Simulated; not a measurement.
# Current across vacuum gaps: Rh(100) / 4.0 Å vacuum / Rh(100) and others, part 2 of 2

Aim: how fast does the conductance fall with the vacuum gap, starting from Rh(100) / 4.0 Å vacuum / Rh(100)?

unnamed code; plane-wave DFT, PBE, PAW files; density and current solved under bias between two reservoirs (Landauer), atoms on ideal sites; PAW set soft_1.

So far. Step 2 (Gap of 4.0 Å): I/V at 0.4 V is 0.4522 G0 per cell.

## 3. The sweep at 5.5 Å, gap 5.5 A, plane to plane

The electrodes are moved to 5.5 Å; the physical settings stay.

The cell differs from the one that the last finished run ended in (c 63.637 → 65.137 Å).

File input.yaml:

```yaml
crystal:
  lattice:
    - [2.6891977995, 0.0, 0.0]
    - [0.0, 2.6891977995, 0.0]
    - [0.0, 0.0, 65.1372]
  atoms:
    - { symbol: Rh, position: [0.0, 0.0, 0.1074654729] }
    - { symbol: Rh, position: [0.5, 0.5, 0.1366584686] }
    - { symbol: Rh, position: [0.0, 0.0, 0.1658514643] }
    - { symbol: Rh, position: [0.5, 0.5, 0.19504446] }
    - { symbol: Rh, position: [0.0, 0.0, 0.2242374557] }
    - { symbol: Rh, position: [0.5, 0.5, 0.2534304514] }
    - { symbol: Rh, position: [0.0, 0.0, 0.2826234471] }
    - { symbol: Rh, position: [0.5, 0.5, 0.3118164428] }
    - { symbol: Rh, position: [0.0, 0.0, 0.3410094385] }
    - { symbol: Rh, position: [0.5, 0.5, 0.3702024342] }
    - { symbol: Rh, position: [0.0, 0.0, 0.39939543] }
    - { symbol: Rh, position: [0.5, 0.5, 0.4285884257] }
    - { symbol: Rh, position: [0.0, 0.0, 0.4577814214] }
    - { symbol: Rh, position: [0.0, 0.0, 0.5422185786] }
    - { symbol: Rh, position: [0.5, 0.5, 0.5714115743] }
    - { symbol: Rh, position: [0.0, 0.0, 0.60060457] }
    - { symbol: Rh, position: [0.5, 0.5, 0.6297975658] }
    - { symbol: Rh, position: [0.0, 0.0, 0.6589905615] }
    - { symbol: Rh, position: [0.5, 0.5, 0.6881835572] }
    - { symbol: Rh, position: [0.0, 0.0, 0.7173765529] }
    - { symbol: Rh, position: [0.5, 0.5, 0.7465695486] }
    - { symbol: Rh, position: [0.0, 0.0, 0.7757625443] }
    - { symbol: Rh, position: [0.5, 0.5, 0.80495554] }
    - { symbol: Rh, position: [0.0, 0.0, 0.8341485357] }
    - { symbol: Rh, position: [0.5, 0.5, 0.8633415314] }
    - { symbol: Rh, position: [0.0, 0.0, 0.8925345271] }
kpoints:
  mp_grid: { grid: [7, 7, 1] }
hamiltonian:
  xc: pbe
  pseudopotentials: { kind: paw, paw: { folder: soft_1 } }
scf:
  occupations: { method: fermi_dirac, width: 0.1 }
  max_iter: 80
output:
  current_voltage:
    leads: [[5, 7], [18, 20]]
    bias: [0.4, 0.8]
    kmesh: [16, 16]
    de: 0.036
    electrode_ends: [12, 13]
  write_potential: true
  write_density: true
  volumetric_format: npy
```

Launch:

```console
> dft run input.yaml --threads 4 --pin off --max-ram 15360MiB --backend cpu --events-out ev --progress --plain --runs-dir out
```

Numbers of over 12 decimals in the logs are rounded to 6 here.

The log of the run:

```text
[...]
Crystal: 26 atoms, lattice volume = 471.058 Å³
Basis set: ecut = 420 eV, 9333 PW (Γ)
Bands: 266, of which v1, the nominal top of the filled ones, is band 221 counted from 1 (220 counted from 0)
Symmetry: 16 space group operations
[...]
k-points: 10 of 49
[...]
SCF iter   1: F=—  HF=-166484.944851 eV  |F-HF|=—  |Δ(HF+E_count)|=         —  Δρ=9.30e-2  dr2=4.23e1  ethr=3.10e-3  ⟨swp⟩=6.2  Hψ=9058  notcnv=0  defer=58
[...]
SCF iter  11: F=-166473.013880 eV  HF=-166473.013880 eV  |F-HF|=1.47e-8  |Δ(HF+E_count)|=   3.38e-8  Δρ=1.88e-6  dr2=2.60e-8  ethr=2.26e-11  ⟨swp⟩=10.3  Hψ=9494  notcnv=0
SCF 1 converged in 11 iterations: F = -166473.013880 eV  dr2 = 2.60e-8
[...]
bias +0 V, iteration  1: dr2 4.92e-2 eV, mean Fermi level 15.7944 eV
bias +0 V, iteration  2: dr2 4.15e-3 eV, mean Fermi level 15.7961 eV
bias +0 V, iteration  3: dr2 2.21e-4 eV, mean Fermi level 15.7943 eV
bias +0 V, iteration  4: dr2 5.35e-6 eV, mean Fermi level 15.7958 eV
bias +0 V, iteration  5: dr2 2.13e-6 eV, mean Fermi level 15.7967 eV
bias +0 V, iteration  6: dr2 3.09e-7 eV, mean Fermi level 15.7969 eV
bias +0 V, iteration  7: dr2 2.98e-8 eV, mean Fermi level 15.7970 eV
bias +0.4 V, iteration  1: dr2 1.01e3 eV, mean Fermi level 15.7863 eV
bias +0.4 V, iteration  2: dr2 6.46e1 eV, mean Fermi level 15.8013 eV
bias +0.4 V, iteration  3: dr2 2.95e0 eV, mean Fermi level 15.7955 eV
bias +0.4 V, iteration  4: dr2 9.13e-2 eV, mean Fermi level 15.7970 eV
bias +0.4 V, iteration  5: dr2 1.16e-3 eV, mean Fermi level 15.7970 eV
bias +0.4 V, iteration  6: dr2 5.45e-5 eV, mean Fermi level 15.7970 eV
bias +0.4 V, iteration  7: dr2 1.51e-5 eV, mean Fermi level 15.7970 eV
bias +0.4 V, iteration  8: dr2 8.94e-7 eV, mean Fermi level 15.7970 eV
bias +0.4 V, iteration  9: dr2 1.76e-7 eV, mean Fermi level 15.7970 eV
bias +0.4 V, iteration 10: dr2 1.58e-8 eV, mean Fermi level 15.7970 eV
bias +0.8 V, iteration  1: dr2 8.26e-3 eV, mean Fermi level 15.7975 eV
bias +0.8 V, iteration  2: dr2 1.27e-3 eV, mean Fermi level 15.7975 eV
bias +0.8 V, iteration  3: dr2 2.38e-5 eV, mean Fermi level 15.7976 eV
bias +0.8 V, iteration  4: dr2 5.73e-6 eV, mean Fermi level 15.7976 eV
bias +0.8 V, iteration  5: dr2 1.28e-6 eV, mean Fermi level 15.7975 eV
bias +0.8 V, iteration  6: dr2 2.33e-7 eV, mean Fermi level 15.7976 eV
bias +0.8 V, iteration  7: dr2 1.93e-8 eV, mean Fermi level 15.7976 eV
transmission: 198 of 1980 steps passed
transmission: 396 of 1980 steps passed
[...]
transmission: 1980 of 1980 steps passed
[...]
SCF converged after 11 iterations
Free energy (F): -166473.013880 eV
[...]
Internal energy: -166471.923622 eV  (E = F + TS)
E sigma→0 (E₀):  -166472.468751 eV
Entropy (-TS):   -1.090258 eV (-41.933 meV/atom)
Fermi energy:    15.793788 eV
[...]
--- Band table (eV; the first three rows and the last of 10) ---
  k-point 0: bands = [... 217 lower, 15.4622, 15.4874, 15.4874, 15.4875, 15.4875, 15.6488, 15.6488, 15.8332, ... 41 higher]
  k-point 1: bands = [... 217 lower, 15.0995, 15.1401, 15.1401, 15.1788, 15.2082, 15.3381, 15.4085, 15.4085, ... 41 higher]
  k-point 2: bands = [... 217 lower, 15.2590, 15.3219, 15.3276, 15.3477, 15.3477, 15.4294, 15.4371, 15.5082, ... 41 higher]
  k-point 9: bands = [... 217 lower, 16.4565, 16.4589, 16.4589, 16.4638, 16.4638, 16.4684, 16.4684, 16.4887, ... 41 higher]
--- Current–voltage curve ---
[...]
electrodes : end at 29.82 and 35.32 Å
  density    : 277 bands, filled at a thermal energy of 1.000e-1 eV; current at 300 K
[...]
At 0 V the conductance is 3.5378e-6 S, 4.8920e13 S/m².
```

Elapsed: 14 min, on 4 threads of Arm Neoverse V1, shared host; peak memory 3.8 GiB; 43 min of CPU time.

This step gave:

* free energy: -166473.0139 eV
* energy at zero smearing: -166472.4688 eV
* Fermi energy: 15.79 eV
* conductance at 0 V: 4.89e13 S/m²
* conductance at 0 V per cell: 0.04566 G₀
* current at 0.4 V: 1.38e-6 A
* voltage drop at 0.4 V: 0.3937 V
* current at 0.8 V: 2.64e-6 A
* voltage drop at 0.8 V: 0.7858 V
* I/V at the lowest positive bias, per cell: 0.04461 G₀

Cell area 7.232 Å². Table of current through one cell, I by bias:

| bias (V) | current through one cell, I (μA) |
| --- | --- |
| 0.000 | 0 |
| 0.400 | 1.38 |
| 0.800 | 2.64 |

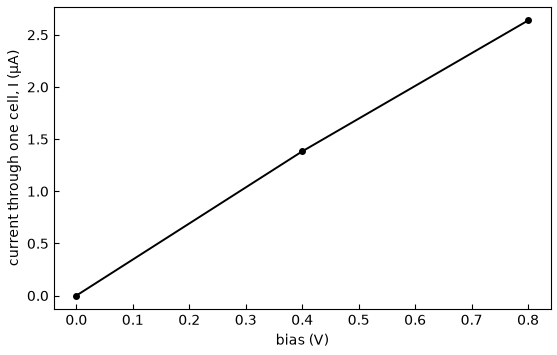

Current through one cell, I, plotted against bias.

Curves for up to five of the biases; the window between the two Fermi levels is ±V/2. Table of transmission per spin, zone mean by energy, zero at the mean Fermi level; read off at these points:

| energy (eV) | 0 V | 0.4 V | 0.8 V |
| --- | --- | --- | --- |
| -0.684 | - | - | 0.0322 |
| -0.576 | - | - | 0.0325 |
| -0.468 | - | 0.0590 | 0.0376 |
| -0.360 | - | 0.0434 | 0.0451 |
| -0.252 | 0.0608 | 0.0455 | 0.0474 |
| -0.144 | 0.0565 | 0.0496 | 0.0385 |
| -0.108 | 0.0616 | 0.0465 | 0.0385 |
| -0.036 | 0.0467 | 0.0456 | 0.0443 |
| 0.000 | 0.0413 | 0.0413 | 0.0478 |
| 0.036 | 0.0440 | 0.0436 | 0.0451 |
| 0.072 | 0.0501 | 0.0438 | 0.0405 |
| 0.144 | 0.0460 | 0.0394 | 0.0395 |
| 0.252 | 0.0401 | 0.0353 | 0.0406 |
| 0.360 | - | 0.0372 | 0.0327 |
| 0.468 | - | 0.0338 | 0.0398 |
| 0.576 | - | - | 0.0363 |
| 0.684 | - | - | 0.0342 |

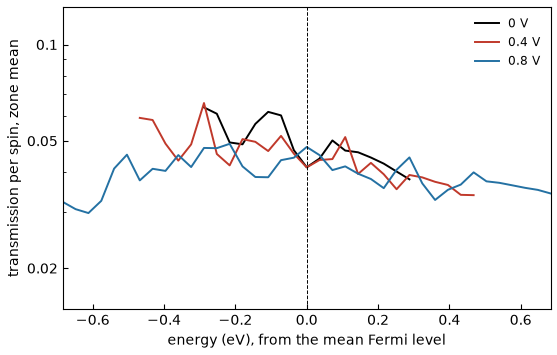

Transmission per spin, zone mean, plotted against energy.

Open channels of the leads at 0 V, zone mean against energy, zero at the Fermi level:

| energy (eV) | channels left | channels right |
| --- | --- | --- |
| -0.288 | 1.89 | 1.89 |
| -0.252 | 1.92 | 1.92 |
| -0.216 | 1.98 | 1.98 |
| -0.180 | 2.05 | 2.05 |
| -0.144 | 2.11 | 2.11 |
| -0.108 | 2.23 | 2.23 |
| -0.072 | 2.30 | 2.30 |
| -0.036 | 2.30 | 2.30 |
| 0.000 | 2.33 | 2.33 |
| 0.036 | 2.27 | 2.27 |
| 0.072 | 2.23 | 2.23 |
| 0.108 | 2.28 | 2.28 |
| 0.144 | 2.28 | 2.28 |
| 0.180 | 2.23 | 2.23 |
| 0.216 | 2.36 | 2.36 |
| 0.252 | 2.42 | 2.42 |
| 0.288 | 2.42 | 2.42 |

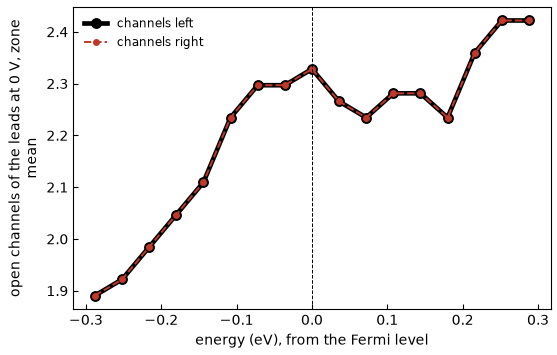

Open channels of the leads at 0 V, zone mean against energy.

The Hartree potential energy less that at 0 V, planar mean by z:

| z (Å) | 0.4 V (eV) | 0.8 V (eV) |
| --- | --- | --- |
| 0 | 8.3e-4 | 0.00218 |
| 5 | 0.182 | 0.365 |
| 10 | 0.200 | 0.400 |
| 15 | 0.199 | 0.398 |
| 20 | 0.197 | 0.393 |
| 25 | 0.196 | 0.390 |
| 30 | 0.198 | 0.395 |
| 35 | -0.199 | -0.399 |
| 40 | -0.197 | -0.393 |
| 45 | -0.197 | -0.394 |
| 50 | -0.198 | -0.396 |
| 55 | -0.200 | -0.400 |
| 60 | -0.185 | -0.368 |

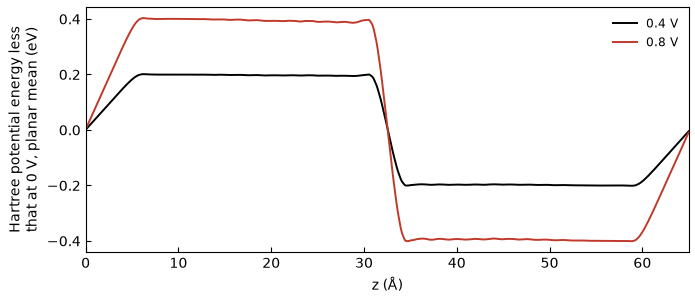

Hartree potential energy less that at 0 V, planar mean, plotted against z.

I/V at 0.4 V is 0.04461 G0 per cell, against 0.4522 at 4 Å.

By hand for the two widest gaps: β = ln(0.452/0.0446) / (5.5 − 4) Å = 1.54 Å⁻¹, and ħ²β²/8m = 0.9525 eV Å² × β² = 2.27 eV.

## 4. Differences of the sweep at 4.0 Å

This step: plane-wave DFT, PBE, PAW files; density and current solved under bias between two reservoirs (Landauer), differences of the sweep; PAW set soft_1.

dI/dV by differences against bias:

| bias (V) | dI/dV by differences (G0 a cell) |
| --- | --- |
| 0.200 | 0.452 |
| 0.600 | 0.293 |

## 5. Differences of the sweep at 5.5 Å

dI/dV by differences against bias:

| bias (V) | dI/dV by differences (G0 a cell) |
| --- | --- |
| 0.200 | 0.0446 |
| 0.600 | 0.0405 |

## 6. Fit against the gap

This step: plane-wave DFT, PBE, PAW files; density and current solved under bias between two reservoirs (Landauer), atoms on ideal sites; fit of ln against the gap; PAW set soft_1.

The conductance at 0 V by gap:

| gap (Å) | conductance at 0 V (S/m²) |
| --- | --- |
| 4.000 | 5.7e14 |
| 5.500 | 4.9e13 |

Table of current at 0.8 V by gap:

| gap (Å) | current at 0.8 V (μA) |
| --- | --- |
| 4.000 | 23.1 |
| 5.500 | 2.64 |

## 7. Summary of results

| Quantity | Value |
| --- | --- |
| I/V at 0.4 V, gap 4 Å | 0.4522 G0 per cell |
| I/V at 0.4 V, gap 5.5 Å | 0.04461 G0 per cell |
| decay constant β between the two widest gaps | 1.54 Å⁻¹ |
| apparent barrier ħ²β²/8m from the widest gaps | 2.27 eV |

**Reading.** Between the two widest gaps the current (at 0.4 V) falls by a factor of 4.7 per ångström (β = 1.5 Å⁻¹), an apparent barrier of 2.3 eV. The gaps are counted from plane to plane of nuclei. That is far under a work function; overlap of the surface potentials can't be assumed to explain it, and resonant states of the two faces may carry the current. At 0.8 V the share of the bias that falls between the cuts in the two leads rises from 82 % at 4 Å to 98.2 % at 5.5 Å. On every other k-point the current at 4 Å differs by up to 3.5 % (at 0.8 V), a sign, though no proof, that the mesh serves.

[Logs are printed without paths, hosts, clocks, repeated set-up lines and the standing remarks that a program may print on its own settings, such as how far it seeks lower states.]

[Hosts, paths, dates, database ids (printed as entryN), source tags and the programs' standing remarks are cut or masked in the printed files.]
